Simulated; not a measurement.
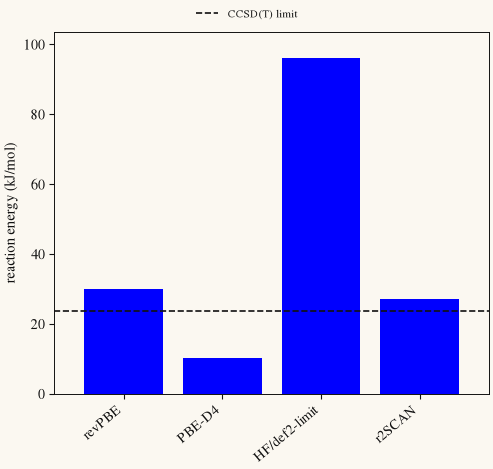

Electronic reaction energy of BSnH₅O ([BH2][SnH2][OH]) + CH₃Cl (CCl) → CH₆BClSn ([BH2][SnH2][CH2]Cl) + H₂O (O) (SMILES in brackets) at several levels (functionals in def2-TZVPP unless a basis is named), isolated molecules at PBE0-D4 triple-zeta geometries, minima by their frequencies, no zero-point or thermal terms. The line is frozen-core CCSD(T) at the basis limit (MP2 extrapolated from triple and quadruple zeta, plus CCSD(T) less MP2 in a smaller set). No dispersion term is added to revPBE and r2SCAN. Core potentials past Kr.

Question: What range do the values span, the line included?

Answer: From 10.1 kJ/mol (PBE-D4) to 96.0 kJ/mol (HF/def2-limit).

Question: Give the values.

Answer:
```tsv
level	kJ/mol	less CCSD(T) limit
revPBE	30.0	6.5
PBE-D4	10.1	−13.4
HF/def2-limit	96.0	72.5
r2SCAN	27.1	3.5
CCSD(T) limit	23.5	0.0
```

Note: outer-core shells are correlated without core-valence functions, which makes the correlated values less sure; spin-orbit coupling is left out, and with Sn it can shift these values; one conformer of each flexible molecule.
